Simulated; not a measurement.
Geometry relaxation of GaC$_{18}$ (part 2 of 2)

GaC$_{18}$ (slab, 19 atoms in the cell); DFT LDA, scalar-relativistic, plane waves, PAW, spin-polarised; cutoff 420 eV, 2×2×1 k-mesh, Gaussian smearing of 0.02 eV, collinear spins. It belongs to a series of runs on one base structure; here: end point A relaxed.

Geometry of the input (Å; fractional positions):
```
7.3980  0.0000  0.0000
-3.6990  6.4069  0.0000
0.0000  0.0000  12.0000
C  0.0000  0.0000  0.0833
C  0.2222  0.1111  0.0833
C  0.0000  0.3333  0.0833
C  0.2222  0.4444  0.0833
C  -0.0000  0.6667  0.0833
C  0.2222  0.7778  0.0833
C  0.3333  0.0000  0.0833
C  0.5556  0.1111  0.0833
C  0.3333  0.3333  0.0833
C  0.5556  0.4444  0.0833
C  0.3333  0.6667  0.0833
C  0.5556  0.7778  0.0833
C  0.6667  0.0000  0.0833
C  0.8889  0.1111  0.0833
C  0.6667  0.3333  0.0833
C  0.8889  0.4444  0.0833
C  0.6667  0.6667  0.0833
C  0.8889  0.7778  0.0833
Ga 0.6325  0.8179  0.2475
```

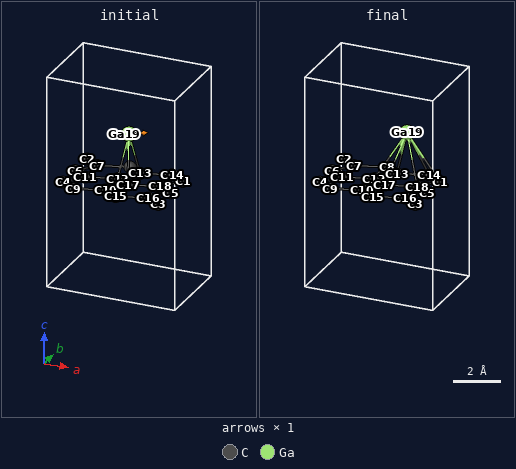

Before (left) and after (right) the relaxation, at one scale (ball-and-stick view of the cell of the calculation, with the vacuum cut short (origin shifted), seen slightly off an axis). The orange arrows give the displacements, at true length. Ga19 moves most: 0.89 Å. By element the largest moves are Ga 0.89 Å, C 0.06 Å. The cell doesn't change. Among the contacts that change: C1–Ga19 3.070 → 2.529 Å, C12–Ga19 2.031 → 2.530 Å, C18–Ga19 2.851 → 2.529 Å, C14–Ga19 2.841 → 2.529 Å. Among the angles that change: C18–C17–Ga19 95.4° → 73.5°, C11–C12–Ga19 104.0° → 124.4°, C12–C17–Ga19 59.5° → 73.6°. Over 8 geometry steps the energy falls by 0.412 eV per cell of the calculation. The largest force component goes from 2.3 to 0.017 eV/Å. (Atoms are counted from 1 in the order of the input.)

```
Magnetization: 0.0000 μB (42.5000 up, 42.5000 down)
Absolute magnetization: 0.0000 μB (∫|ρ↑−ρ↓|, with the PAW one-centre terms)
Spin contamination: 0.0000 ħ² per cell (⟨S²⟩ above its minimum at these occupations)
Per-site moments (μB) at R_I (Å): [(-1.9266175910774305e-8, 0.5864196481875422), (5.187866633987408e-9, 0.5859204112325892), (2.0907988796618347e-9, 0.5859277179365956), (1.9248678673066292e-9, 0.5859277179365956), (1.7633366712543192e-9, 0.5859286816346068), (2.5573298261485765e-9, 0.5859286816346068), (-5.3176191135139915e-9, 0.5859206299978537), (4.217167157169412e-11, 0.5858930216450596), (-5.7538954172390564e-9, 0.5859204112325892), (1.4844596664817567e-9, 0.5858921928600264), (-5.1341024779597265e-9, 0.5859880718332883), (2.2743750120576525e-8, 0.5865516357130872), (7.958909600595184e-9, 0.5864577900760404), (-1.1976527760812387e-8, 0.5864089792887253), (9.7075963266744e-9, 0.5858921928600264), (-5.046938763784566e-9, 0.5859457478832452), (6.371529518984679e-9, 0.586454215334326), (-1.1372979427207139e-8, 0.5864090919273388), (-2.100824747232066e-9, 1.043286758152397)]
Free energy (F): -8078.477390 eV
Harris-Foulkes:  -8078.477390 eV  (|F-HF|=1.09e-11)
Internal energy: -8078.477390 eV  (E = F + TS)
E sigma→0 (E₀):  -8078.477390 eV
Fermi energy:    0.016403 eV
[...]
--- Per-component energies (eV) ---
  E_band       = -872.940464
  E_kinetic    = 1755.125331
  E_local      = -21020.144619  (includes V_loc(G=0)·N_el)
  E_nonlocal   = 932.665074
  E_hartree    = 9560.743999
  E_xc         = -924.394145
  E_vxc        = -1121.879748  (∫ρ·V_xc dr)
  E_paw        = -3560.127514  (= ΣΔE_a)
  E_vpaw       = -540.194514  (= ΣTr[D̂ρ^β])
  E_aug_tail   = 0.000021  (compensation charges beyond the density's cutoff)
  E_ewald      = 5174.794997
  E_core_change = 2.859465  (= ΣΔE_core)
  E_smearing   = -0.000000  (= −TS)
  E_closure    = 0.000000  (closes the sum)
  Σ components = -8078.477390   (vs F -8078.477390, Δ=0.00e0)
--- Forces (eV/Å), atoms counted from 1 ---
  atom   1  C      0.00291828     0.00168156     0.00132342
  atom   2  C      0.00276480     0.00148005    -0.00139354
  atom   3  C      0.00311782     0.00292697     0.00000836
  atom   4  C     -0.00127179     0.00932309     0.00110914
  atom   5  C      0.00422708     0.00126562     0.00000439
  atom   6  C      0.00744141    -0.00569248     0.00108277
  atom   7  C      0.00163071    -0.00077238    -0.00075997
  atom   8  C      0.00344567    -0.00552044    -0.00060034
  atom   9  C      0.00004978     0.00170608    -0.00078925
  atom  10  C     -0.00292883     0.00542135    -0.00059680
  atom  11  C      0.00948436     0.00561167    -0.00178455
  atom  12  C     -0.00197495    -0.00071053     0.00272218
  atom  13  C     -0.00529160    -0.01630955    -0.00124549
  atom  14  C     -0.00589583     0.00354946    -0.00149356
  atom  15  C     -0.00176985    -0.00119086     0.00202364
  atom  16  C      0.00154000     0.00089103    -0.00221288
  atom  17  C     -0.01679400     0.00360079    -0.00134185
  atom  18  C      0.00045102    -0.00661198    -0.00141710
  atom  19  Ga    -0.00113849    -0.00063590     0.00018702
  max |Σ_I F_I| component: 5.17e-3 eV/Å
--- Relaxed structure (9 steps of the walk, 9 accepted, 0 SCFs on fresh bases) ---
  F+E_penalty+E_count = -8078.47739008 eV   max|allowed force component| = 1.679e-2 eV/Å
  atoms:
    - { symbol: C, position: [-0.006302212371371182, -0.0030634005709992296, 0.08265354827953963] }
    - { symbol: C, position: [0.21558795226608918, 0.10788204372389462, 0.08296986046589352] }
    - { symbol: C, position: [-0.007154575679785197, 0.3306109163794144, 0.08296842344394152] }
    - { symbol: C, position: [0.21454825992453389, 0.44066516199585887, 0.08287353118109293] }
    - { symbol: C, position: [-0.0071550952499555565, 0.6624098882659514, 0.08296822575919219] }
    - { symbol: C, position: [0.21454810727252566, 0.7740582237771804, 0.08287345680976599] }
    - { symbol: C, position: [0.3256708903279149, -0.0037353251112586497, 0.08288359235947695] }
    - { symbol: C, position: [0.5473873272009931, 0.107911733033506, 0.08297017462687242] }
    - { symbol: C, position: [0.32567139914967014, 0.32958226917691197, 0.0828839015206552] }
    - { symbol: C, position: [0.5473874720036833, 0.4396523399094644, 0.08297049991348658] }
    - { symbol: C, position: [0.3246070011426349, 0.66239080740836, 0.08296318610431255] }
    - { symbol: C, position: [0.5465471407067877, 0.7733604999841692, 0.08265353913939402] }
    - { symbol: C, position: [0.6583637942895711, -0.0030164756980924677, 0.08267042516754472] }
    - { symbol: C, position: [0.8819253906153812, 0.10872471495133657, 0.08266789378365057] }
    - { symbol: C, position: [0.6590260006967281, 0.3296014570670156, 0.08287701368672505] }
    - { symbol: C, position: [0.8812244565308501, 0.4407000572981436, 0.08289264977615213] }
    - { symbol: C, position: [0.6583638014945796, 0.661555662006266, 0.0826708795232921] }
    - { symbol: C, position: [0.8819243179405338, 0.7733755460103823, 0.08266744393975436] }
    - { symbol: Ga, position: [0.7702950717386345, 0.8852332803924946, 0.2564211545192574] }
```

### Trajectory as extended XYZ (Å, eV, eV/Å), 9 frames, from step=1 to step=9
```
19
Lattice="7.3980 0.0000 0.0000 -3.6990 6.4069 0.0000 0.0000 0.0000 12.0000" Properties=species:S:1:pos:R:3:forces:R:3 step=1 energy=-8078.06504
C     0.0000    0.0000    1.0000    0.1457   0.0825   0.0232
C     1.2330    0.7119    1.0000    0.0372   0.0236   0.0109
C    -1.2330    2.1356    1.0000   -0.0618   0.1054   0.0170
C     0.0000    2.8475    1.0000    0.0295  -0.0851   0.0400
C    -2.4660    4.2712    1.0000    0.0574  -0.1059   0.0162
C    -1.2330    4.9831    1.0000   -0.0583   0.0673   0.0396
C     2.4660    0.0000    1.0000   -0.0129   0.0168  -0.0227
C     3.6990    0.7119    1.0000   -0.3154   0.1251   0.0436
C     1.2330    2.1356    1.0000    0.0087  -0.0197  -0.0241
C     2.4660    2.8475    1.0000   -0.0497  -0.3275   0.0447
C     0.0000    4.2712    1.0000   -0.4825  -0.2779  -0.0199
C     1.2330    4.9831    1.0000   -0.5650  -0.3457  -1.8270
C     4.9320    0.0000    1.0000   -0.1551   0.6519  -0.3706
C     6.1650    0.7119    1.0000    0.2367   0.2060   0.0461
C     3.6990    2.1356    1.0000    0.0084   0.0063   0.0148
C     4.9320    2.8475    1.0000    0.0272   0.0164  -0.0440
C     2.4660    4.2712    1.0000    0.4820  -0.4519  -0.3434
C     3.6990    4.9831    1.0000    0.2897   0.0968   0.0480
Ga    1.6536    5.2402    2.9700    0.3781   0.2154   2.3026
19
Lattice="7.3980 0.0000 0.0000 -3.6990 6.4069 0.0000 0.0000 0.0000 12.0000" Properties=species:S:1:pos:R:3:forces:R:3 step=2 energy=-8078.24105
C     0.0018    0.0010    1.0042    0.0419   0.0237   0.0050
C     1.2326    0.7117    1.0038    0.0062   0.0043  -0.0032
C    -1.2348    2.1370    1.0030   -0.0283   0.0344  -0.0053
C    -0.0020    2.8448    1.0019    0.0212  -0.0077  -0.0182
C    -2.4658    4.2691    1.0031    0.0146  -0.0414  -0.0047
C    -1.2364    4.9828    1.0019    0.0046   0.0221  -0.0180
C     2.4632   -0.0004    0.9984    0.0162  -0.0001   0.0104
C     3.6932    0.7137    0.9967   -0.1127   0.0342  -0.0099
C     1.2312    2.1335    0.9983    0.0080   0.0135   0.0113
C     2.4647    2.8417    0.9969   -0.0265  -0.1119  -0.0112
C    -0.0070    4.2672    0.9915   -0.1662  -0.0953   0.0250
C     1.2297    4.9811    0.9739   -0.3021  -0.1818  -0.9757
C     4.9293    0.0055    0.9828   -0.0796   0.2228  -0.0989
C     6.1667    0.7152    1.0002    0.0789   0.0591   0.0202
C     3.6973    2.1347    0.9995    0.0007   0.0005  -0.0106
C     4.9305    2.8467    0.9966    0.0131   0.0076   0.0254
C     2.4694    4.2662    0.9832    0.1508  -0.1744  -0.0830
C     3.7026    4.9829    1.0005    0.0885   0.0370   0.0185
Ga    1.6782    5.2538    3.0337    0.2708   0.1533   1.1173
19
Lattice="7.3980 0.0000 0.0000 -3.6990 6.4069 0.0000 0.0000 0.0000 12.0000" Properties=species:S:1:pos:R:3:forces:R:3 step=3 energy=-8078.33148
C    -0.0014   -0.0007    1.0044    0.0058   0.0035   0.0152
C     1.2282    0.7093    1.0019   -0.0071  -0.0047   0.0023
C    -1.2402    2.1359    1.0036    0.0139  -0.0136   0.0164
C    -0.0072    2.8413    0.9972   -0.0099   0.0378   0.0152
C    -2.4696    4.2651    1.0038   -0.0046   0.0193   0.0155
C    -1.2421    4.9802    0.9971    0.0277  -0.0271   0.0146
C     2.4576   -0.0033    0.9944    0.0102  -0.0008  -0.0199
C     3.6848    0.7124    0.9904    0.0426  -0.0087  -0.0028
C     1.2258    2.1303    0.9945    0.0041   0.0090  -0.0209
C     2.4592    2.8353    0.9907    0.0138   0.0394   0.0003
C    -0.0156    4.2624    0.9872    0.0778   0.0447  -0.1011
C     1.2231    4.9774    0.9452   -0.1306  -0.0726  -0.0634
C     4.9230    0.0068    0.9741   -0.0425  -0.1136   0.0285
C     6.1637    0.7150    1.0006   -0.0440  -0.0050   0.0080
C     3.6919    2.1317    0.9966   -0.0151  -0.0093   0.0158
C     4.9252    2.8437    1.0007    0.0001  -0.0002  -0.0403
C     2.4673    4.2602    0.9750   -0.1197   0.0234   0.0273
C     3.7008    4.9805    1.0010   -0.0239  -0.0344   0.0091
Ga    1.7701    5.3049    3.1115    0.2012   0.1129   0.0753
19
Lattice="7.3980 0.0000 0.0000 -3.6990 6.4069 0.0000 0.0000 0.0000 12.0000" Properties=species:S:1:pos:R:3:forces:R:3 step=4 energy=-8078.38006
C    -0.0103   -0.0057    1.0073    0.0211   0.0126   0.0178
C     1.2190    0.7041    1.0030    0.0022   0.0001   0.0039
C    -1.2499    2.1313    1.0045    0.0300  -0.0143   0.0074
C    -0.0168    2.8361    0.9978   -0.0185   0.0640  -0.0051
C    -2.4785    4.2593    1.0046    0.0038   0.0335   0.0073
C    -1.2516    4.9747    0.9977    0.0456  -0.0474  -0.0053
C     2.4479   -0.0088    0.9937    0.0102  -0.0104  -0.0018
C     3.6740    0.7074    0.9895    0.1033  -0.0271  -0.0233
C     1.2160    2.1249    0.9938   -0.0043   0.0141  -0.0019
C     2.4493    2.8287    0.9898    0.0278   0.0992  -0.0212
C    -0.0261    4.2565    0.9866    0.1566   0.0896  -0.1263
C     1.2125    4.9714    0.9425   -0.1100  -0.0578   0.1665
C     4.9124    0.0022    0.9710   -0.0667  -0.2032   0.0631
C     6.1543    0.7108    1.0011   -0.1109  -0.0018   0.0101
C     3.6820    2.1262    0.9959   -0.0093  -0.0065   0.0053
C     4.9156    2.8384    0.9990   -0.0168  -0.0102  -0.0073
C     2.4579    4.2536    0.9719   -0.2097   0.0467   0.0603
C     3.6923    4.9748    1.0015   -0.0528  -0.0923   0.0100
Ga    1.9446    5.4023    3.1188    0.1984   0.1114  -0.1639
19
Lattice="7.3980 0.0000 0.0000 -3.6990 6.4069 0.0000 0.0000 0.0000 12.0000" Properties=species:S:1:pos:R:3:forces:R:3 step=5 energy=-8078.43167
C    -0.0194   -0.0108    1.0116    0.0377   0.0226  -0.0049
C     1.2103    0.6993    1.0046    0.0215   0.0115   0.0092
C    -1.2590    2.1265    1.0038    0.0287   0.0012  -0.0026
C    -0.0259    2.8320    0.9961   -0.0191   0.0252  -0.0192
C    -2.4874    4.2540    1.0040    0.0166   0.0241  -0.0021
C    -1.2598    4.9692    0.9961    0.0115  -0.0288  -0.0190
C     2.4393   -0.0141    0.9938   -0.0091  -0.0144   0.0064
C     3.6654    0.7018    0.9892    0.0845  -0.0169  -0.0158
C     1.2070    2.1203    0.9938   -0.0174   0.0000   0.0070
C     2.4401    2.8243    0.9895    0.0273   0.0788  -0.0158
C    -0.0346    4.2518    0.9831    0.1247   0.0710  -0.0402
C     1.2016    4.9654    0.9560   -0.0762  -0.0398   0.0964
C     4.9018   -0.0051    0.9752   -0.0741  -0.1440   0.0515
C     6.1435    0.7056    1.0033   -0.1044   0.0222  -0.0049
C     3.6729    2.1211    0.9950   -0.0008  -0.0009  -0.0106
C     4.9065    2.8333    0.9970   -0.0285  -0.0165   0.0164
C     2.4461    4.2483    0.9759   -0.1624   0.0092   0.0505
C     3.6823    4.9683    1.0037   -0.0301  -0.0994  -0.0060
Ga    2.1140    5.4971    3.0983    0.1693   0.0952  -0.1008
19
Lattice="7.3980 0.0000 0.0000 -3.6990 6.4069 0.0000 0.0000 0.0000 12.0000" Properties=species:S:1:pos:R:3:forces:R:3 step=6 energy=-8078.46803
C    -0.0282   -0.0157    1.0034    0.0053   0.0035  -0.0038
C     1.2021    0.6947    1.0013    0.0169   0.0093   0.0037
C    -1.2684    2.1220    0.9995    0.0137   0.0035   0.0001
C    -0.0353    2.8273    0.9952   -0.0131   0.0109  -0.0089
C    -2.4961    4.2484    0.9996    0.0105   0.0100   0.0002
C    -1.2687    4.9636    0.9952    0.0024  -0.0166  -0.0088
C     2.4303   -0.0197    0.9946   -0.0061  -0.0022   0.0016
C     3.6569    0.6960    0.9918    0.0339  -0.0080  -0.0042
C     1.1975    2.1155    0.9946   -0.0050  -0.0040   0.0019
C     2.4306    2.8200    0.9920    0.0099   0.0323  -0.0042
C    -0.0424    4.2474    0.9893    0.0526   0.0299  -0.0130
C     1.1908    4.9593    0.9759   -0.0264  -0.0134   0.0390
C     4.8902   -0.0130    0.9837   -0.0264  -0.0688   0.0226
C     6.1316    0.7008    0.9980   -0.0460  -0.0003  -0.0041
C     3.6637    2.1159    0.9940   -0.0042  -0.0027  -0.0056
C     4.8968    2.8278    0.9954   -0.0101  -0.0058   0.0063
C     2.4333    4.2425    0.9840   -0.0730   0.0121   0.0222
C     3.6721    4.9606    0.9982   -0.0221  -0.0388  -0.0046
Ga    2.2879    5.5949    3.0842    0.0868   0.0488  -0.0456
19
Lattice="7.3980 0.0000 0.0000 -3.6990 6.4069 0.0000 0.0000 0.0000 12.0000" Properties=species:S:1:pos:R:3:forces:R:3 step=7 energy=-8078.47699
C    -0.0350   -0.0194    0.9941   -0.0365  -0.0210  -0.0124
C     1.1961    0.6913    0.9976   -0.0062  -0.0031  -0.0117
C    -1.2763    2.1181    0.9969   -0.0121  -0.0012  -0.0096
C    -0.0434    2.8238    0.9942    0.0098  -0.0273  -0.0041
C    -2.5034    4.2436    0.9969   -0.0077  -0.0101  -0.0099
C    -1.2758    4.9585    0.9942   -0.0183   0.0219  -0.0040
C     2.4231   -0.0245    0.9945    0.0009   0.0028   0.0018
C     3.6506    0.6903    0.9943   -0.0279   0.0180   0.0099
C     1.1896    2.1118    0.9945    0.0031  -0.0005   0.0018
C     2.4224    2.8175    0.9944    0.0017  -0.0318   0.0096
C    -0.0483    4.2441    0.9927   -0.0524  -0.0301   0.0249
C     1.1816    4.9542    0.9910    0.0161   0.0070  -0.0076
C     4.8808   -0.0217    0.9915    0.0223   0.0848   0.0005
C     6.1211    0.6964    0.9931    0.0313  -0.0232  -0.0027
C     3.6556    2.1113    0.9943    0.0016   0.0015  -0.0073
C     4.8885    2.8231    0.9950    0.0038   0.0022   0.0058
C     2.4210    4.2389    0.9916    0.0845  -0.0233   0.0005
C     3.6630    4.9540    0.9932   -0.0065   0.0378  -0.0029
Ga    2.4335    5.6768    3.0759   -0.0076  -0.0043   0.0122
19
Lattice="7.3980 0.0000 0.0000 -3.6990 6.4069 0.0000 0.0000 0.0000 12.0000" Properties=species:S:1:pos:R:3:forces:R:3 step=8 energy=-8078.47739
C    -0.0353   -0.0196    0.9918    0.0029   0.0017   0.0013
C     1.1959    0.6912    0.9956    0.0028   0.0015  -0.0014
C    -1.2759    2.1182    0.9956    0.0031   0.0029   0.0000
C    -0.0428    2.8233    0.9945   -0.0013   0.0093   0.0011
C    -2.5032    4.2440    0.9956    0.0042   0.0013   0.0000
C    -1.2760    4.9593    0.9945    0.0074  -0.0057   0.0011
C     2.4231   -0.0239    0.9946    0.0016  -0.0008  -0.0008
C     3.6504    0.6914    0.9956    0.0034  -0.0055  -0.0006
C     1.1902    2.1116    0.9946    0.0000   0.0017  -0.0008
C     2.4233    2.8168    0.9956   -0.0029   0.0054  -0.0006
C    -0.0487    4.2438    0.9956    0.0095   0.0056  -0.0018
C     1.1827    4.9548    0.9918   -0.0020  -0.0007   0.0027
C     4.8817   -0.0193    0.9920   -0.0053  -0.0163  -0.0012
C     6.1223    0.6966    0.9920   -0.0059   0.0035  -0.0015
C     3.6563    2.1117    0.9945   -0.0018  -0.0012   0.0020
C     4.8891    2.8235    0.9947    0.0016   0.0009  -0.0022
C     2.4235    4.2385    0.9921   -0.0168   0.0036  -0.0013
C     3.6638    4.9549    0.9920    0.0005  -0.0066  -0.0014
Ga    2.4242    5.6716    3.0771   -0.0011  -0.0006   0.0002
19
Lattice="7.3980 0.0000 0.0000 -3.6990 6.4069 0.0000 0.0000 0.0000 12.0000" Properties=species:S:1:pos:R:3:forces:R:3 step=9 energy=-8078.47739
C    -0.0353   -0.0196    0.9918    0.0029   0.0017   0.0013
C     1.1959    0.6912    0.9956    0.0028   0.0015  -0.0014
C    -1.2759    2.1182    0.9956    0.0031   0.0029   0.0000
C    -0.0428    2.8233    0.9945   -0.0013   0.0093   0.0011
C    -2.5032    4.2440    0.9956    0.0042   0.0013   0.0000
C    -1.2760    4.9593    0.9945    0.0074  -0.0057   0.0011
C     2.4231   -0.0239    0.9946    0.0016  -0.0008  -0.0008
C     3.6504    0.6914    0.9956    0.0034  -0.0055  -0.0006
C     1.1902    2.1116    0.9946    0.0001   0.0017  -0.0008
C     2.4233    2.8168    0.9956   -0.0029   0.0054  -0.0006
C    -0.0487    4.2438    0.9956    0.0095   0.0056  -0.0018
C     1.1827    4.9548    0.9918   -0.0020  -0.0007   0.0027
C     4.8817   -0.0193    0.9920   -0.0053  -0.0163  -0.0012
C     6.1223    0.6966    0.9920   -0.0059   0.0035  -0.0015
C     3.6563    2.1117    0.9945   -0.0018  -0.0012   0.0020
C     4.8891    2.8235    0.9947    0.0015   0.0009  -0.0022
C     2.4235    4.2385    0.9921   -0.0168   0.0036  -0.0013
C     3.6638    4.9549    0.9920    0.0005  -0.0066  -0.0014
Ga    2.4242    5.6716    3.0771   -0.0011  -0.0006   0.0002
```

### Key numbers

```csv
quantity,value
outcome,converged
electrons treated,85
free energy,−8078.4774 eV
Fermi energy,0.016 eV
net moment of the cell,0.00 μB
integrated absolute moment,0.00 μB
final volume,568.78 Å³
largest force (length of the vector) at the end,0.017 eV/Å
wall time,36 s (CPU time 71 s)
peak memory,0.97 GiB
```

### Notes

The program warns: starting moments were lost or changed. The k-point mesh may be coarse for a cell of this size, so the results may not be converged.

Hardware used: 2 threads of Intel Xeon Platinum 8581C (Emerald Rapids). The host was shared with other jobs. The program was a development build.
